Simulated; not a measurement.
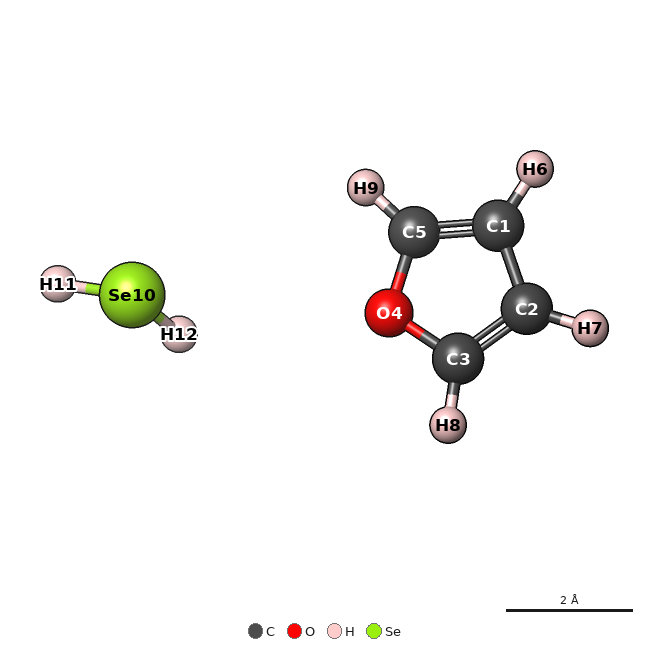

(Drawn from a calculation with the program.)

Numbered structure. Geometry: a pair of rigid molecules at a changed separation.

Which atoms are bonded, and how long are the bonds?

| bond | length (Å) | order |
| --- | --- | --- |
| C1–C2 | 1.428 | aromatic |
| C1–C5 | 1.353 | aromatic |
| C1–H6 | 1.078 | single |
| C2–C3 | 1.353 | aromatic |
| C2–H7 | 1.078 | single |
| C3–O4 | 1.352 | aromatic |
| C3–H8 | 1.077 | single |
| O4–C5 | 1.353 | aromatic |
| C5–H9 | 1.077 | single |
| Se10–H11 | 1.468 | single |
| Se10–H12 | 1.465 | single |

Run time: the PBE-D4/def2-TZVPPD run behind this (12 atoms in its input) needed 7 s of wall time on one NVIDIA H100 GPU, with 2 threads of AMD EPYC 7R13. The host and GPU were shared, and the program was a development build.
